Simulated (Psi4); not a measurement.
# GeNH3BrF: interaction calculation (part 1 of 2)

- system: GeNH3BrF
- method: SAPT0/jun-cc-pVDZ, RHF (Psi4 1.11)

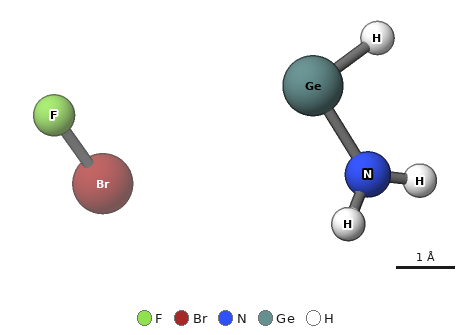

Fig. 1: The structure (ball-and-stick view, seen at a tilt). Sticks mark near contacts. Bond lengths as drawn: Br–F 1.80 Å, Ge–H 1.60 Å, Ge–N 1.82 Å and H–N 1.01 Å.

**Input file (calc.in)**
```
memory 1.6 GB

molecule m {
  0 1
  F      0.000000     0.000000    -0.899970
  Br     0.000000     0.000000     0.899970
  --
  0 1
  N      0.650970    -5.624990     1.026350
  Ge    -0.171940    -5.072180    -0.494660
  H      1.624940    -5.437120     1.202790
  H      0.215990    -6.138350     1.775760
  H     -1.575500    -5.704740    -0.053110
  units angstrom
  symmetry c1
  no_reorient
  no_com
}

set globals {
  basis jun-cc-pVDZ
  scf_type df
  df_basis_scf def2-universal-jkfit
}

e, wfn = energy("sapt0", return_wfn=True)
print_variables()
```

Command:
```bash
psi4 -i calc.in -o calc.out -n 1
```

**Output**
```
Psi4 1.11 release

   => Loading Basis Set <=

    Name: JUN-CC-PVDZ
    Role: ORBITAL
    Keyword: BASIS

   => Loading Basis Set <=

    Name: JUN-CC-PVDZ
    Role: ORBITAL
    Keyword: BASIS

  //>>>>>>>>>>>>>>>>>>>>>>>>>>>>>>>>>>>//
  //              Dimer HF             //
  //<<<<<<<<<<<<<<<<<<<<<<<<<<<<<<<<<<<//

   => Loading Basis Set <=

    Name: JUN-CC-PVDZ
    Role: ORBITAL
    Keyword: BASIS

         ---------------------------------------------------------
                                   SCF
                              RHF Reference
                        1 Threads,   1525 MiB Core
         ---------------------------------------------------------

  ==> Geometry <==

    Molecular point group: c1
    Full point group: C1

    Geometry (in Angstrom), charge = 0, multiplicity = 1:

       Center              X                  Y                   Z               Mass
    ------------   -----------------  -----------------  -----------------  -----------------
         F            0.000000000000     0.000000000000    -0.899970000000    18.998403162730
         BR           0.000000000000     0.000000000000     0.899970000000    78.918337600000
         N            0.650970000000    -5.624990000000     1.026350000000    14.003074004430
         GE          -0.171940000000    -5.072180000000    -0.494660000000    73.921177761000
         H            1.624940000000    -5.437120000000     1.202790000000     1.007825032230
         H            0.215990000000    -6.138350000000     1.775760000000     1.007825032230
         H           -1.575500000000    -5.704740000000    -0.053110000000     1.007825032230

  Running in c1 symmetry.

  Rotational constants: A =      0.13297  B =      0.00686  C =      0.00657 [cm^-1]
  Rotational constants: A =   3986.41809  B =    205.52249  C =    197.00892 [MHz]
  Nuclear repulsion =  374.078135982153015

  Charge       = 0
  Multiplicity = 1
  Electrons    = 86
  Nalpha       = 43
  Nbeta        = 43

  ==> Algorithm <==

  SCF Algorithm Type is DF.
  DIIS enabled.
  MOM disabled.
  Fractional occupation disabled.
  Guess Type is SAD.
  Energy threshold   = 1.00e-08
  Density threshold  = 1.00e-08
  Integral threshold = 1.00e-12

  ==> Primary Basis <==

  Basis Set: JUN-CC-PVDZ
    Blend: JUN-CC-PVDZ
    Number of shells: 51
    Number of basis functions: 113
    Number of Cartesian functions: 119
    Spherical Harmonics?: true
    Max angular momentum: 2

   => Loading Basis Set <=

    Name: DEF2-UNIVERSAL-JKFIT
    Role: JKFIT
    Keyword: DF_BASIS_SCF

  ==> Integral Setup <==

  DFHelper Memory: AOs need 0.068 GiB; user supplied 1.118 GiB.
  SCF_SUBTYPE=INCORE selected. In-core MEM_DF algorithm will be used.
  Using in-core AOs.

  ==> MemDFJK: Density-Fitted J/K Matrices <==

    J tasked:                   Yes
    K tasked:                   Yes
    wK tasked:                   No
    Memory [MiB]:              1144
    Algorithm:                 Core
    Schwarz Cutoff:           1E-12
    Mask sparsity (%):      14.0966
    Fitting Condition:        1E-10

   => Auxiliary Basis Set <=

  Basis Set: DEF2-UNIVERSAL-JKFIT
    Blend: DEF2-UNIVERSAL-JKFIT
    Number of shells: 188
    Number of basis functions: 740
    Number of Cartesian functions: 988
    Spherical Harmonics?: true
    Max angular momentum: 5

  Minimum eigenvalue in the overlap matrix is 3.6678555773E-03.
  Reciprocal condition number of the overlap matrix is 6.4243090038E-04.
    Using symmetric orthogonalization.

  ==> Pre-Iterations <==

  SCF Guess: Superposition of Atomic Densities via on-the-fly atomic UHF (no occupation information).

   -------------------------
    Irrep   Nso     Nmo
   -------------------------
     A        113     113
   -------------------------
    Total     113     113
   -------------------------

  ==> Iterations <==

                           Total Energy        Delta E     RMS |[F,P]|

   @DF-RHF iter SAD: -4796.44944504248542   -4.79645e+03   0.00000e+00
   @DF-RHF iter   1: -4802.64372169370654   -6.19428e+00   1.00057e-02 DIIS/ADIIS
   @DF-RHF iter   2: -4803.22877460252585   -5.85053e-01   3.19085e-03 DIIS/ADIIS
   @DF-RHF iter   3: -4803.27787316801277   -4.90986e-02   4.78206e-04 DIIS/ADIIS
   @DF-RHF iter   4: -4803.27974589896894   -1.87273e-03   2.49376e-04 DIIS/ADIIS
   @DF-RHF iter   5: -4803.28021669749432   -4.70799e-04   4.07762e-05 DIIS
   @DF-RHF iter   6: -4803.28026230197611   -4.56045e-05   1.65590e-05 DIIS
   @DF-RHF iter   7: -4803.28026981511175   -7.51314e-06   5.52963e-06 DIIS
   @DF-RHF iter   8: -4803.28027042919712   -6.14085e-07   2.39317e-06 DIIS
   @DF-RHF iter   9: -4803.28027051030313   -8.11060e-08   5.84844e-07 DIIS
   @DF-RHF iter  10: -4803.28027051679146   -6.48834e-09   1.22560e-07 DIIS
   @DF-RHF iter  11: -4803.28027051710342   -3.11957e-10   3.78435e-08 DIIS
   @DF-RHF iter  12: -4803.28027051715344   -5.00222e-11   1.99823e-08 DIIS
   @DF-RHF iter  13: -4803.28027051717982   -2.63753e-11   8.08754e-09 DIIS
  Energy and wave function converged.

  ==> Post-Iterations <==

    Orbital Energies [Eh]
    ---------------------

    Doubly Occupied:

       1A   -490.171904     2A   -405.285512     3A    -65.305038
       4A    -58.663131     5A    -58.659998     6A    -58.659997
       7A    -52.186078     8A    -46.275113     9A    -46.273725
      10A    -46.273171    11A    -26.345497    12A    -15.563634
      13A     -9.950121    14A     -7.567191    15A     -7.550814
      16A     -7.550800    17A     -7.202237    18A     -5.178099
      19A     -5.173854    20A     -5.170092    21A     -3.306291
      22A     -3.298355    23A     -3.298339    24A     -3.278463
      25A     -3.278461    26A     -1.646827    27A     -1.643791
      28A     -1.638861    29A     -1.638638    30A     -1.632816
      31A     -1.601702    32A     -1.131428    33A     -1.040575
      34A     -0.690523    35A     -0.690457    36A     -0.686856
      37A     -0.662589    38A     -0.655175    39A     -0.484421
      40A     -0.462024    41A     -0.461837    42A     -0.414750
      43A     -0.329867

    Virtual:

      44A     -0.001069    45A      0.032753    46A      0.049455
      47A      0.070509    48A      0.082407    49A      0.092834
      50A      0.119812    51A      0.122179    52A      0.138907
      53A      0.144294    54A      0.162325    55A      0.170261
      56A      0.194166    57A      0.210773    58A      0.244086
      59A      0.272271    60A      0.286655    61A      0.293787
      62A      0.307073    63A      0.338061    64A      0.357861
      65A      0.468128    66A      0.517952    67A      0.559899
      68A      0.571800    69A      0.587065    70A      0.633473
      71A      0.659131    72A      0.659935    73A      0.691647
      74A      0.717279    75A      0.719075    76A      0.742727
      77A      0.746851    78A      0.777416    79A      0.827124
      80A      0.835971    81A      0.895971    82A      0.913332
      83A      0.962572    84A      0.987752    85A      1.034362
      86A      1.160706    87A      1.168425    88A      1.183721
      89A      1.282296    90A      1.390431    91A      1.559056
      92A      1.669207    93A      1.695219    94A      1.706153
      95A      1.750016    96A      1.757816    97A      1.839841
      98A      1.893230    99A      2.043334   100A      2.123202
     101A      2.377964   102A      2.386866   103A      2.428179
     104A      2.561855   105A      2.589135   106A      2.767772
     107A      3.161071   108A      3.295502   109A      3.957867
     110A      3.957936   111A      3.969946   112A      3.970273
     113A      4.153944

    Final Occupation by Irrep:
              A
    DOCC [    43 ]
    NA   [    43 ]
    NB   [    43 ]

  @DF-RHF Final Energy: -4803.28027051717982

   => Energetics <=

    Nuclear Repulsion Energy =            374.0781359821530145
    One-Electron Energy =               -7436.7587124360279631
    Two-Electron Energy =                2259.4003059366955313
    Total Energy =                      -4803.2802705171798152

Computation Completed

Properties will be evaluated at   0.000000,   0.000000,   0.000000 [a0]

Properties computed using the SCF density matrix

 Multipole Moments:

 ------------------------------------------------------------------------------------
     Multipole            Electronic (a.u.)      Nuclear  (a.u.)        Total (a.u.)
 ------------------------------------------------------------------------------------

 L = 1.  Multiply by 2.5417464519 to convert [e a0] to [Debye]
 Dipole X            :          1.5074204           -1.2847492            0.2226712
 Dipole Y            :        413.6451627         -413.7836921           -0.1385294
 Dipole Z            :        -32.1849183           33.4103390            1.2254207
 Magnitude           :                                                    1.2531675

 ------------------------------------------------------------------------------------

	total time  =          4 seconds =       0.07 minutes

  //>>>>>>>>>>>>>>>>>>>>>>>>>>>>>>>>>>>//
  //            Monomer A HF           //
  //<<<<<<<<<<<<<<<<<<<<<<<<<<<<<<<<<<<//

  ==> Geometry <==

    Molecular point group: c1
    Full point group: C1

    Geometry (in Angstrom), charge = 0, multiplicity = 1:

       Center              X                  Y                   Z               Mass
    ------------   -----------------  -----------------  -----------------  -----------------
         F            0.000000000000     0.000000000000    -0.899970000000    18.998403162730
         BR           0.000000000000     0.000000000000     0.899970000000    78.918337600000
      Gh(N)           0.650970000000    -5.624990000000     1.026350000000    14.003074004430
      Gh(GE)         -0.171940000000    -5.072180000000    -0.494660000000    73.921177761000
      Gh(H)           1.624940000000    -5.437120000000     1.202790000000     1.007825032230
      Gh(H)           0.215990000000    -6.138350000000     1.775760000000     1.007825032230
      Gh(H)          -1.575500000000    -5.704740000000    -0.053110000000     1.007825032230

  Running in c1 symmetry.

  Rotational constants: A =      0.13297  B =      0.00686  C =      0.00657 [cm^-1]
  Rotational constants: A =   3986.41809  B =    205.52249  C =    197.00892 [MHz]
  Nuclear repulsion =   92.609098837211249

  Charge       = 0
  Multiplicity = 1
  Electrons    = 44
  Nalpha       = 22
  Nbeta        = 22

  ==> Iterations <==

                           Total Energy        Delta E     RMS |[F,P]|

   @DF-RHF iter SAD: -2669.69415963741494   -2.66969e+03   0.00000e+00
   @DF-RHF iter   1: -2671.70160286441569   -2.00744e+00   3.80474e-03 DIIS/ADIIS
   @DF-RHF iter   2: -2671.75253169740654   -5.09288e-02   7.25644e-04 DIIS/ADIIS
   @DF-RHF iter   3: -2671.75466779339285   -2.13610e-03   9.94844e-05 DIIS
   @DF-RHF iter   4: -2671.75476089943777   -9.31060e-05   2.49188e-05 DIIS
   @DF-RHF iter   5: -2671.75476555297610   -4.65354e-06   1.09085e-05 DIIS
   @DF-RHF iter   6: -2671.75476619974825   -6.46772e-07   2.56931e-06 DIIS
   @DF-RHF iter   7: -2671.75476626079490   -6.10466e-08   4.25207e-07 DIIS
   @DF-RHF iter   8: -2671.75476626411637   -3.32147e-09   1.84953e-07 DIIS
   @DF-RHF iter   9: -2671.75476626461068   -4.94310e-10   4.53520e-08 DIIS
   @DF-RHF iter  10: -2671.75476626465570   -4.50200e-11   3.91807e-09 DIIS
  Energy and wave function converged.

  ==> Post-Iterations <==

    Final Occupation by Irrep:
              A
    DOCC [    22 ]
    NA   [    22 ]
    NB   [    22 ]

  @DF-RHF Final Energy: -2671.75476626465570

   => Energetics <=

    Nuclear Repulsion Energy =             92.6090988372112491
    One-Electron Energy =               -3903.7357709966599941
    Two-Electron Energy =                1139.3719058947931444
    Total Energy =                      -2671.7547662646557001

Computation Completed

Properties will be evaluated at   0.000000,   0.000000,   0.000000 [a0]

Properties computed using the SCF density matrix

 Multipole Moments:

 ------------------------------------------------------------------------------------
     Multipole            Electronic (a.u.)      Nuclear  (a.u.)        Total (a.u.)
 ------------------------------------------------------------------------------------

 L = 1.  Multiply by 2.5417464519 to convert [e a0] to [Debye]
 Dipole X            :          0.0002138            0.0000000            0.0002138
 Dipole Y            :          0.0006027            0.0000000            0.0006027
 Dipole Z            :        -43.3765552           44.2181173            0.8415621
 Magnitude           :                                                    0.8415624

 ------------------------------------------------------------------------------------

	total time  =          2 seconds =       0.03 minutes

  //>>>>>>>>>>>>>>>>>>>>>>>>>>>>>>>>>>>//
  //            Monomer B HF           //
  //<<<<<<<<<<<<<<<<<<<<<<<<<<<<<<<<<<<//

  ==> Geometry <==

    Molecular point group: c1
    Full point group: C1

    Geometry (in Angstrom), charge = 0, multiplicity = 1:
```

Time and hardware: the Psi4 run behind this (7 atoms in its input) took 15 s of wall time on one thread of Intel Xeon 6975P-C (Granite Rapids). The host was shared, so the time is rough.
